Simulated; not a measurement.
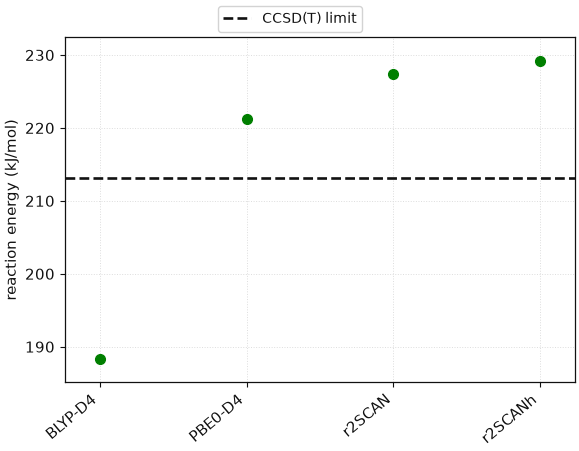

Electronic reaction energy of CH₅F₃Si₂ (F[SiH2]C[SiH](F)F) → CH₄F₂Si (C[SiH](F)F) + SiHF (F[SiH]) [singlet] (SMILES in brackets) at several levels (functionals in def2-TZVPP unless a basis is named), isolated molecules at PBE0-D4 triple-zeta geometries, minima by their frequencies, no zero-point or thermal terms. The line is frozen-core CCSD(T) at the basis limit (MP2 extrapolated from triple and quadruple zeta, plus CCSD(T) less MP2 in a smaller set). No dispersion term is added to r2SCAN and r2SCANh. The limit lies 5.4 kJ/mol from CCSD(T)/def2-TZVPP, so the line itself is uncertain by a part of that.

Which level comes closest to the line (CCSD(T) limit), and which misses most?

Answer. Closest PBE0-D4 (221.2 kJ/mol), against 213.1 kJ/mol; farthest BLYP-D4 (188.4 kJ/mol).

What do zero-point energy and temperature add?

Answer. Zero-point change −6.8 kJ/mol; at 298.15 K and 1 bar the CCSD(T) limit plus thermal terms gives an enthalpy of reaction of 209.2 and a free energy of 163.0 kJ/mol (harmonic PBE0-D4 modes, ideal gas).

Note: one conformer of each flexible molecule.
